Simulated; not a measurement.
Geometry relaxation of ZrSe₂Cl (part 1 of 2)

The run: geometry relaxation of ZrSe₂Cl (slab, 4 atoms in the cell). Method and program: DFT PBE+D3(BJ), scalar-relativistic, plane waves, PAW, PAW set soft_1, spin-polarised.

The input holds or restrains some coordinates. Forces given for the steps count only the free coordinates. Figures and captions count atoms from 1; the log counts them from 0 in places.

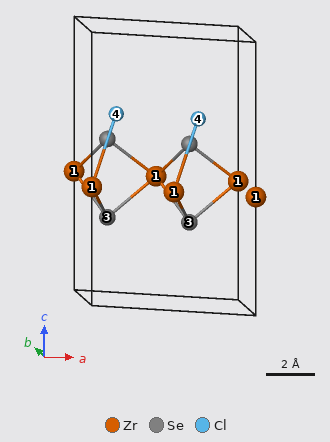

*The starting structure (ball-and-stick view of the 2 × 1 repeat of the cell, with the vacuum cut short, seen slightly off an axis; atoms are numbered from 1 in the order of the input). An atom can appear more than once, as a periodic image.*

### Results in brief

| quantity | value |
| --- | --- |
| outcome | converged under the restraints of the input |
| electrons treated | 51 |
| free energy | −16205.3968 eV |
| work function, top face | 7.44 eV |
| work function, bottom face | 5.44 eV |
| Fermi energy | −0.315 eV |
| gap on the k-point mesh | none (metallic) |
| net moment of the cell | 0.73 μB |
| integrated absolute moment | 0.75 μB |
| final volume | 219.61 Å³ |
| work function (upper face) | 7.44 eV |
| largest force (length of the vector) at the end, held atoms and coordinates included | 0.568 eV/Å |
| hardware | 1 thread of Arm Neoverse N1, 98 GiB of memory available, shared host |
| wall time | 8.5 min |
| peak memory | 0.63 GiB |

### Remarks

The program warns: some starting moments were not kept.

### The input
```yaml
crystal:
  lattice:
    - [3.6643111555, 0.0, 0.0]
    - [-1.8321555777, 3.1733865481, 0.0]
    - [0.0, 0.0, 18.8858893648]
  atoms:
    - { symbol: Zr, position: [0.0, 0.0, 0.3014390571] }
    - { symbol: Se, position: [0.3333333333, 0.6666666667, 0.3910797751] }
    - { symbol: Se, position: [0.3333333333, 0.6666666667, 0.2117983391] }
    - { symbol: Cl, position: [0.3333333333, 1.1666666667, 0.4668454505], spin: 1.0 }
basis:
  ecutwfc: 420
kpoints:
  mp_grid: { grid: [9, 9, 1] }
hamiltonian:
  xc: pbe
  pseudopotentials: { kind: paw, paw: { folder: soft_1 } }
  dispersion: d3bj
scf:
  occupations: { method: gaussian, width: 0.05 }
output:
  forces: true
  eigenvalues: true
  populations: true
magnetization:
  spin_polarized: true
relax:
  adjacent_minimum: "off"
  f_tol: 0.025
  max_steps: 16
  constraints: [{ sites: [0, 1, 2] }, { sites: [3], fix: xy }]
efield:
  axis: 3
  dipole_correction: true
  ramp_width: 0.04
```

Run as:
```bash
dft run input.yaml --threads 1 --pin off --max-ram 3072MiB --backend cpu --events-out ev --progress --plain --runs-dir out
```

### What the program printed
```
Engine: dft, aarch64-unknown-linux-gnu
Pseudopotentials: kind: paw
Pseudopotential: Zr, paw, valence charge 12, recommended cutoff 420 eV (normal), [file]
Pseudopotential: Se, paw, valence charge 16, recommended cutoff 420 eV (normal), [file]
Pseudopotential: Cl, paw, valence charge 7, recommended cutoff 420 eV (normal), [file]
Functional definition: PBE
  parameter kappa = 0.804
  parameter beta = 0.06672455060314922
  exchange = pbe_x(kappa = kappa, mu = beta*pi^2/3)
  correlation = pbe_c(beta = beta)
Crystal: 4 atoms, lattice volume = 219.610 Å³
Basis set: ecut = 420 eV, 4263 PW (Γ), exchange–correlation on 50×50×256 points (8 copies of the dense FFT grid, shifted against one another)
Bands: 32, of which v1, the nominal top of the filled ones, is band 26 counted from 1 (25 counted from 0)
Symmetry: 2 space group operations
k-points: 25 of 81 (time reversal used)
Non-local potential: Zr, projectors of the file, l = 0: 3, l = 1: 2, l = 2: 2, l = 3: 1
Non-local potential: Se, projectors of the file, l = 0: 2, l = 1: 2, l = 2: 3, l = 3: 1
Non-local potential: Cl, projectors of the file, l = 0: 2, l = 1: 2, l = 2: 1
PAW form: soft (Blöchl's): semilocal exchange-correlation on the pseudo side does not see the compensation charge
PAW one-centre angular grid: Zr, 590 points (default); XC on 64 Gauss nodes
PAW one-centre angular grid: Se, 590 points (default); XC on 64 Gauss nodes
PAW one-centre angular grid: Cl, 110 points (default); XC on 64 Gauss nodes
Initial density: superposition of atomic densities (neutral atoms: chi_scale 0, normalization atom)
Starting moments: Σ|m| = 1 μB on 1 of 4 sites
Initial wavefunctions: pseudopotential atomic-orbital guess
Functional: x = pbe(κ = 0.804, μ = 0.2195149727645171), c = pbe(β = 0.06672455060314922)
SCF iter   1: F=—  HF=-16204.658601 eV  |F-HF|=—  |Δ(HF+E_count)|=         —  Δρ=1.31e-2 (↑1.31e-2 ↓1.22e-2)  dr2=3.96e0  dr2_m=1.01e-1  M=0.362 μB ∫|m|=0.463 μB  β_m=0.47  ethr=3.10e-3  p=-0.000 e·Å  D=-3.11e-6 V/Å  ΔV_dip=0.00 eV  dr2_dipole=7.75e-1  V_vac-E_F(+/−)=6.28/6.28 eV  ⟨swp⟩=9.3  Hψ=7936  notcnv=0  defer=2
Mixer restart at iter 1: flushing history
efield: sawtooth ramp at fractional position 0.8193 (placed from the atoms, in the widest stretch of the axis that holds none; the zero of the levels goes with the place), width 0.0400; the density the first Hamiltonian is built on has a dipole p = -0.000 e·Å; the dipole correction subtracts the counter field D = -3.11e-6 V/Å, which shifts the + side's vacuum level by +0.00 eV against the − side's; the planar-averaged density in the ramp window peaks in size at 1.5e-6 e/Å³
preconditioner: auto → LDOS  [metal: Δε(μ)=0.001 eV  Ē_g=9.254 eV  σ=0.050 eV  W_gap=0.02  n_scr=42 (ndim 8)  ℏωp=12.0 eV  f_vac=0.579  D(μ)=1.86/eV (n_scr^D=6)]
spin=Collinear: LDOS preconditioning applied to the charge; magnetization (m = ρ↑ − ρ↓) channel mixes plain (no charge-response kernel on spin).
SCF iter   2: F=—  HF=-16204.441142 eV  |F-HF|=—  |Δ(HF+E_count)|=   2.17e-1  Δρ=8.63e-3 (↑8.63e-3 ↓7.63e-3)  dr2=1.18e0  dr2_m=4.46e-2  M=0.281 μB ∫|m|=0.385 μB  β_m=0.47  ethr=3.10e-3  p=-0.003 e·Å  D=-2.34e-3 V/Å  ΔV_dip=0.04 eV  dr2_dipole=2.52e-1  V_vac-E_F(+/−)=5.96/5.92 eV  ⟨swp⟩=2.1  Hψ=2276  notcnv=0  defer=51
density mixer auto → msr1: a metal under ldos (density of states about μ 1.03 of a free-electron gas's, 42 screened modes)
SCF iter   3: F=—  HF=-16204.501198 eV  |F-HF|=—  |Δ(HF+E_count)|=   6.01e-2  Δρ=3.46e-3 (↑3.46e-3 ↓2.73e-3)  dr2=4.39e-2  dr2_m=8.97e-3  M=0.053 μB ∫|m|=0.198 μB  β_m=0.65  ethr=2.31e-3  p=-0.006 e·Å  D=-4.98e-3 V/Å  ΔV_dip=0.09 eV  dr2_dipole=3.14e-3  V_vac-E_F(+/−)=5.64/5.55 eV  ⟨swp⟩=2.1  Hψ=2158  notcnv=0  defer=51
SCF iter   4: F=—  HF=-16204.546709 eV  |F-HF|=—  |Δ(HF+E_count)|=         —  Δρ=1.18e-3 (↑9.21e-4 ↓1.18e-3)  dr2=7.80e-3  dr2_m=1.44e-3  M=0.003 μB ∫|m|=0.073 μB  β_m=0.65  ethr=8.61e-5  p=-0.011 e·Å  D=-9.26e-3 V/Å  ΔV_dip=0.17 eV  dr2_dipole=2.10e-4  V_vac-E_F(+/−)=5.60/5.42 eV  ⟨swp⟩=2.1  Hψ=2827  notcnv=0  defer=50
SCF iter   5: F=—  HF=-16204.545860 eV  |F-HF|=—  |Δ(HF+E_count)|=   8.49e-4  Δρ=4.75e-4 (↑4.75e-4 ↓4.36e-4)  dr2=6.61e-4  dr2_m=2.66e-4  M=-0.000 μB ∫|m|=0.049 μB  β_m=0.70  ethr=1.53e-5  p=-0.008 e·Å  D=-7.00e-3 V/Å  ΔV_dip=0.13 eV  dr2_dipole=4.66e-5  V_vac-E_F(+/−)=5.53/5.40 eV  ⟨swp⟩=2.0  Hψ=2053  notcnv=0  defer=50
SCF iter   6: F=—  HF=-16204.546268 eV  |F-HF|=—  |Δ(HF+E_count)|=   4.08e-4  Δρ=3.01e-4 (↑1.72e-4 ↓3.01e-4)  dr2=5.91e-4  dr2_m=7.87e-5  M=-0.000 μB ∫|m|=0.030 μB  β_m=0.66  ethr=1.30e-6  p=-0.009 e·Å  D=-7.60e-3 V/Å  ΔV_dip=0.14 eV  dr2_dipole=3.18e-5  V_vac-E_F(+/−)=5.54/5.39 eV  ⟨swp⟩=3.3  Hψ=3298  notcnv=0  defer=50
SCF iter   7: F=—  HF=-16204.546338 eV  |F-HF|=—  |Δ(HF+E_count)|=   6.98e-5  Δρ=9.10e-5 (↑9.10e-5 ↓7.71e-5)  dr2=6.64e-6  dr2_m=1.34e-5  M=-0.001 μB ∫|m|=0.016 μB  β_m=0.78  ethr=1.16e-6  p=-0.009 e·Å  D=-7.11e-3 V/Å  ΔV_dip=0.13 eV  dr2_dipole=4.96e-8  V_vac-E_F(+/−)=5.52/5.39 eV  ⟨swp⟩=2.0  Hψ=2058  notcnv=0  defer=50
SCF iter   8: F=—  HF=-16204.546386 eV  |F-HF|=—  |Δ(HF+E_count)|=   4.80e-5  Δρ=4.51e-5 (↑4.51e-5 ↓3.75e-5)  dr2=4.42e-6  dr2_m=2.99e-6  M=-0.000 μB ∫|m|=0.007 μB  β_m=0.84  ethr=1.30e-8  p=-0.009 e·Å  D=-7.18e-3 V/Å  ΔV_dip=0.14 eV  dr2_dipole=4.89e-7  V_vac-E_F(+/−)=5.52/5.39 eV  ⟨swp⟩=3.0  Hψ=3355  notcnv=0  defer=50
SCF iter   9: F=—  HF=-16204.546398 eV  |F-HF|=—  |Δ(HF+E_count)|=   1.20e-5  Δρ=1.50e-5 (↑1.50e-5 ↓8.96e-6)  dr2=1.47e-6  dr2_m=1.80e-7  M=-0.000 μB ∫|m|=0.002 μB  β_m=0.83  ethr=8.66e-9  p=-0.009 e·Å  D=-7.24e-3 V/Å  ΔV_dip=0.14 eV  dr2_dipole=1.30e-7  V_vac-E_F(+/−)=5.53/5.39 eV  ⟨swp⟩=2.5  Hψ=2920  notcnv=0  defer=50
SCF iter  10: F=—  HF=-16204.546399 eV  |F-HF|=—  |Δ(HF+E_count)|=   7.59e-7  Δρ=4.36e-6 (↑3.75e-6 ↓4.36e-6)  dr2=1.73e-7  dr2_m=1.67e-8  M=-0.000 μB ∫|m|=0.000 μB  β_m=0.76  ethr=2.89e-9  p=-0.009 e·Å  D=-7.19e-3 V/Å  ΔV_dip=0.14 eV  dr2_dipole=1.25e-8  V_vac-E_F(+/−)=5.52/5.39 eV  ⟨swp⟩=2.0  Hψ=2183  notcnv=0  defer=50
SCF iter  11: F=-16204.546399 eV  HF=-16204.546399 eV  |F-HF|=5.68e-9  |Δ(HF+E_count)|=   5.53e-8  Δρ=1.50e-6 (↑1.50e-6 ↓1.44e-6)  dr2=1.39e-8  dr2_m=3.18e-9  M=-0.000 μB ∫|m|=0.000 μB  ethr=3.39e-10  p=-0.009 e·Å  D=-7.20e-3 V/Å  ΔV_dip=0.14 eV  dr2_dipole=2.22e-9  V_vac-E_F(+/−)=5.53/5.39 eV  ⟨swp⟩=11.4  Hψ=5867  notcnv=0
WARN: the starting moments were not kept: the SCF closed with an absolute magnetisation of 1.9e-4 μB, where they sum to 1 μB in size (1 site). That is at most 0.1 of that sum. Measured as dr2_m measures the in/out step, that magnetisation stands 2.6e-9 eV from none, at or under the dr2_threshold of 1.6e-5 eV: it is no larger than a step whose dr2_m would equal this threshold. The system may hold no moment; this SCF shows only that its start led to no more than that. To try another start: raise the starting moments (crystal.atoms[].spin, magnetization.per_species, magnetization.initial_magnetization, or on a non-collinear deck that types none of these the spinor_matrix: blocks that start its atoms; where the total moment is fixed, keep their sum and leave initial_magnetization as it is; typed ones take the place of any that the run laid by itself, positive ones on a crystal's lanthanoids without a Hubbard term where scf.initial_density.shell_occupations: [] is typed) or, if the notice of its spin-set hold's release reads "site moments contracting" or "site moments show no strong build", lengthen the hold (scf.mixing.spin_hold: { on: { confirm: 4 } }). Each may lead to a state that holds a moment. A second SCF, from the converged charge density, with the starting moments and any scf.initial_density.shell_occupations laid on it anew, would have followed, and was not run: the deck does not ask for one (magnetization.retry_lost_moments is false, the default). To let it run, set magnetization.retry_lost_moments: true and run the deck again, where that key's refused combinations let it; where memory then withholds it, that run's warning says so.
SCF 1 converged in 11 iterations: F = -16204.546399 eV  dr2 = 1.39e-8
  greatest PAW one-centre occupation: 1.000 electrons in one spin orbital (limit 2), on the Se atom at site 1 (counted from 0), in its partial waves of l = 2
relax step   1: F+E_penalty+E_count = -16204.54639862 eV  Δ(F+E_penalty+E_count) = +0.000e0 eV  max|allowed force component| = 2.984e0 eV/Å  Δτ_max = 0.0000 Å  (11 SCF iters, dr2 threshold 1.56e-5 eV, accepted)
Initial density: handed on by an earlier stage of this run
Starting moments: Σ|m| = 1 μB on 1 of 4 sites; this step starts from the density that it was given
Initial wavefunctions: those handed on with the density
iter 1 solved again at ethr=1.21e-3 eV; its pass at ethr=3.10e-3 eV (dr2=6.17e-1 eV) is discarded
SCF iter   1: F=—  HF=-16205.049283 eV  |F-HF|=—  |Δ(HF+E_count)|=         —  Δρ=4.52e-3 (↑3.62e-3 ↓4.52e-3)  dr2=6.84e-1  dr2_m=1.45e-2  M=0.016 μB ∫|m|=0.069 μB  β_m=0.30  ethr=1.21e-3  p=-0.009 e·Å  D=-7.20e-3 V/Å  ΔV_dip=0.14 eV  dr2_dipole=2.45e-1  V_vac-E_F(+/−)=5.71/5.58 eV  ⟨swp⟩=1.1  Hψ=6180  notcnv=0  defer=49
efield: sawtooth ramp at fractional position 0.8193 (handed on by an earlier solve), width 0.0400; the density the first Hamiltonian is built on has a dipole p = -0.009 e·Å; the dipole correction subtracts the counter field D = -7.20e-3 V/Å, which shifts the + side's vacuum level by +0.14 eV against the − side's; the planar-averaged density in the ramp window peaks in size at 8.9e-7 e/Å³
preconditioner: auto → LDOS  [metal: Δε(μ)=0.046 eV  Ē_g=9.014 eV  σ=0.050 eV  W_gap=0.43  n_scr=42 (ndim 8)  ℏωp=12.0 eV  f_vac=0.576  D(μ)=1.87/eV (n_scr^D=6)]
spin=Collinear: LDOS preconditioning applied to the charge; magnetization (m = ρ↑ − ρ↓) channel mixes plain (no charge-response kernel on spin).
SCF iter   2: F=—  HF=-16205.022864 eV  |F-HF|=—  |Δ(HF+E_count)|=   2.64e-2  Δρ=3.07e-3 (↑2.50e-3 ↓3.07e-3)  dr2=2.90e-1  dr2_m=7.98e-3  M=0.012 μB ∫|m|=0.056 μB  β_m=0.36  ethr=1.21e-3  p=-0.024 e·Å  D=-1.96e-2 V/Å  ΔV_dip=0.37 eV  dr2_dipole=1.13e-1  V_vac-E_F(+/−)=5.91/5.54 eV  ⟨swp⟩=1.0  Hψ=1602  notcnv=0  defer=50  κ⁻¹=1.0e0(r=1)
preconditioner: auto → Resta (q_TF=auto, 2.139 Å⁻¹)  ε∞=2.8  [insulator: Δε(μ)=0.075 eV  Ē_g=8.960 eV  σ=0.050 eV  W_gap=0.59  n_scr=42 (ndim 8)  ℏωp=12.0 eV  f_vac=0.576  D(μ)=1.75/eV (n_scr^D=6)  ε∞_Penn≈2.8  vacuum switching on, ρ_ref=5.8e-3 e/Å³]
spin=Collinear: Resta preconditioning applied to the charge; magnetization (m = ρ↑ − ρ↓) channel mixes plain (no charge-response kernel on spin).
density mixer auto → broyden: gapped, with many states about μ (density of states about μ 1.07 of a free-electron gas's, 42 screened modes)
SCF iter   3: F=—  HF=-16205.010357 eV  |F-HF|=—  |Δ(HF+E_count)|=   1.25e-2  Δρ=1.10e-3 (↑1.10e-3 ↓8.38e-4)  dr2=7.51e-3  dr2_m=6.26e-4  M=0.006 μB ∫|m|=0.024 μB  β_m=0.93  ethr=5.69e-4  p=-0.059 e·Å  D=-4.86e-2 V/Å  ΔV_dip=0.92 eV  dr2_dipole=5.99e-4  V_vac-E_F(+/−)=6.29/5.38 eV  ⟨swp⟩=2.5  Hψ=1988  notcnv=0  defer=50  κ⁻¹=6.3e-3(r=2)
SCF iter   4: F=—  HF=-16205.011008 eV  |F-HF|=—  |Δ(HF+E_count)|=   6.51e-4  Δρ=5.70e-4 (↑5.70e-4 ↓4.57e-4)  dr2=2.00e-3  dr2_m=9.06e-5  M=0.001 μB ∫|m|=0.008 μB  β_m=0.30  ethr=1.47e-5  p=-0.057 e·Å  D=-4.67e-2 V/Å  ΔV_dip=0.88 eV  dr2_dipole=1.65e-4  V_vac-E_F(+/−)=6.27/5.39 eV  ⟨swp⟩=2.0  Hψ=2481  notcnv=0  defer=50  κ⁻¹=2.7e-3(r=3)
SCF iter   5: F=—  HF=-16205.010784 eV  |F-HF|=—  |Δ(HF+E_count)|=   2.24e-4  Δρ=3.04e-4 (↑2.27e-4 ↓3.04e-4)  dr2=2.31e-4  dr2_m=7.94e-5  M=-0.002 μB ∫|m|=0.005 μB  β_m=0.30  ethr=3.92e-6  p=-0.059 e·Å  D=-4.86e-2 V/Å  ΔV_dip=0.92 eV  dr2_dipole=7.64e-7  V_vac-E_F(+/−)=6.30/5.38 eV  ⟨swp⟩=2.0  Hψ=2181  notcnv=0  defer=50  κ⁻¹=2.7e-4(r=4)
SCF iter   6: F=—  HF=-16205.010909 eV  |F-HF|=—  |Δ(HF+E_count)|=   1.25e-4  Δρ=1.86e-4 (↑1.40e-4 ↓1.86e-4)  dr2=1.43e-4  dr2_m=3.62e-5  M=-0.001 μB ∫|m|=0.003 μB  β_m=0.31  ethr=4.52e-7  p=-0.059 e·Å  D=-4.86e-2 V/Å  ΔV_dip=0.92 eV  dr2_dipole=2.88e-5  V_vac-E_F(+/−)=6.30/5.38 eV  ⟨swp⟩=2.0  Hψ=2179  notcnv=0  defer=50  κ⁻¹=5.0e-5(r=5)
iter 7 did not close the SCF: its close was put off for a magnetic moment that had not settled (scf_convergence_deferred on its scf_iter line)
SCF iter   7: F=-16205.010972 eV  HF=-16205.010974 eV  |F-HF|=2.43e-6  |Δ(HF+E_count)|=   6.55e-5  Δρ=3.67e-5 (↑3.67e-5 ↓3.33e-5)  dr2=8.40e-6  dr2_m=4.62e-7  M=-0.001 μB ∫|m|=0.001 μB  β_m=0.34  ethr=1.96e-7  p=-0.059 e·Å  D=-4.83e-2 V/Å  ΔV_dip=0.91 eV  dr2_dipole=6.51e-7  V_vac-E_F(+/−)=6.30/5.38 eV  ⟨swp⟩=11.5  Hψ=7878  notcnv=0  κ⁻¹=1.9e-6(r=6)
iter 8 did not close the SCF: its close was put off for a magnetic moment that had not settled (scf_convergence_deferred on its scf_iter line)
SCF iter   8: F=-16205.010951 eV  HF=-16205.010977 eV  |F-HF|=2.57e-5  |Δ(HF+E_count)|=   2.54e-6  Δρ=2.09e-5 (↑1.69e-5 ↓2.09e-5)  dr2=2.04e-5  dr2_m=1.42e-7  M=-0.000 μB ∫|m|=0.000 μB  β_m=0.30  ethr=1.65e-8  p=-0.059 e·Å  D=-4.86e-2 V/Å  ΔV_dip=0.92 eV  dr2_dipole=6.79e-6  V_vac-E_F(+/−)=6.30/5.38 eV  ⟨swp⟩=4.5  Hψ=5507  notcnv=0  κ⁻¹=3.9e-7(r=7)
SCF iter   9: F=-16205.010976 eV  HF=-16205.010976 eV  |F-HF|=2.57e-7  |Δ(HF+E_count)|=   1.04e-6  Δρ=5.88e-6 (↑5.88e-6 ↓5.04e-6)  dr2=3.83e-7  dr2_m=2.52e-8  M=-0.000 μB ∫|m|=0.000 μB  ethr=1.65e-8  p=-0.059 e·Å  D=-4.84e-2 V/Å  ΔV_dip=0.91 eV  dr2_dipole=2.35e-8  V_vac-E_F(+/−)=6.30/5.38 eV  ⟨swp⟩=4.2  Hψ=4325  notcnv=0
the starting moments were not kept: the SCF closed with an absolute magnetisation of 1.0e-4 μB, where they sum to 1 μB in size (1 site). That is at most 0.1 of that sum. Measured as dr2_m measures the in/out step, that magnetisation stands 1.7e-9 eV from none, at or under the dr2_threshold of 1.0e-4 eV: it is no larger than a step whose dr2_m would equal this threshold.
SCF 2 converged in 9 iterations: F = -16205.010976 eV  dr2 = 3.83e-7
[... from here on the iterations of each SCF are left out, up to the last one ...]
relax step   2: F+E_penalty+E_count = -16205.01097570 eV  Δ(F+E_penalty+E_count) = -4.646e-1 eV  max|allowed force component| = 1.793e0 eV/Å  Δτ_max = 0.1950 Å  (9 SCF iters, dr2 threshold 1.00e-4 eV, accepted)
efield: sawtooth ramp at fractional position 0.8193 (handed on by an earlier solve), width 0.0400; the density the first Hamiltonian is built on has a dipole p = -0.059 e·Å; the dipole correction subtracts the counter field D = -4.84e-2 V/Å, which shifts the + side's vacuum level by +0.91 eV against the − side's; the planar-averaged density in the ramp window peaks in size at 1.7e-6 e/Å³
eigensolver tolerance schedule calibrated: the retry pair's looser diagonalisation under-reported the residual by θ = 0.07 (0.11/decade); ethr = c·dr2/N_el runs at the constant in force after the calibration composes with the one it found (an armed cap, an earlier calibration), c = 8.0e-2
preconditioner: auto → LDOS  [metal: Δε(μ)=0.014 eV  Ē_g=8.696 eV  σ=0.050 eV  W_gap=0.15  n_scr=42 (ndim 8)  ℏωp=12.0 eV  f_vac=0.566  D(μ)=6.72/eV (n_scr^D=56)]
spin=Collinear: LDOS preconditioning applied to the charge; magnetization (m = ρ↑ − ρ↓) channel mixes plain (no charge-response kernel on spin).
density mixer auto → msr1: a metal under ldos (density of states about μ 1.12 of a free-electron gas's, 42 screened modes)
SCF 3 converged in 9 iterations: F = -16205.275693 eV  dr2 = 8.24e-8
```
